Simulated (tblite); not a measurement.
## C3H9NSi: nudged elastic band

System: C3H9NSi.
Method: GFN2-xTB climbing-image nudged elastic band, gas phase (tblite 0.8.0).

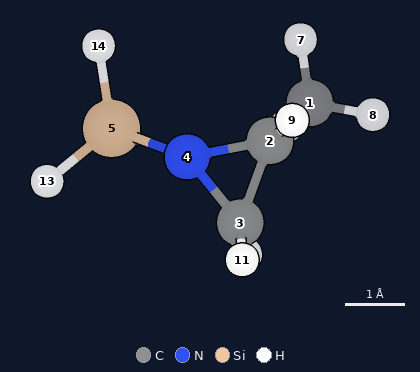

Figure 1. The structure as given in the input (ball-and-stick view, seen at a tilt; atoms are numbered from 1 in the order of the input).

## The input
```
{"job": {"xc": "GFN2-xTB", "basis": "xTB", "kind": "neb"}, "charge": 0, "multiplicity": 1}
C     -1.384748    -0.971810     0.152978
C     -0.950820     0.463444    -0.005869
C     -0.163839     0.893835    -1.180977
N      0.422269     0.839463     0.126851
Si     1.809614     0.025271     0.716770
H     -0.657396    -1.638129    -0.304165
H     -1.472100    -1.224160     1.207771
H     -2.352053    -1.124300    -0.322670
H     -1.649357     1.183308     0.417688
H      0.129207     0.148679    -1.912800
H     -0.308403     1.885710    -1.593780
H      2.041712    -1.354382     0.252035
H      2.917950     0.860212     0.259437
H      1.617285     0.012389     2.164565
```

The first line tells a small driver script what to run in tblite; the rest is the geometry in Å.

Machine: 1 CPU thread, shared host.

Launch command:
```bash
OMP_NUM_THREADS=1 python <driver script> task.json out
```

## Log
```
image   E - E0 / eV
  0       0.0000
  1       0.0640
  2       0.1360
  3       0.0895
  4       0.0682
  5       0.0341
  6       0.0115
```

## Summary

| quantity | value |
| --- | --- |
| outcome | converged |
| forward barrier | 0.136 eV |
| wall time | 0.76 s |
| peak memory | 0.19 GiB |

Hardware used: one thread of Arm Neoverse V2. The machine was shared with other jobs.
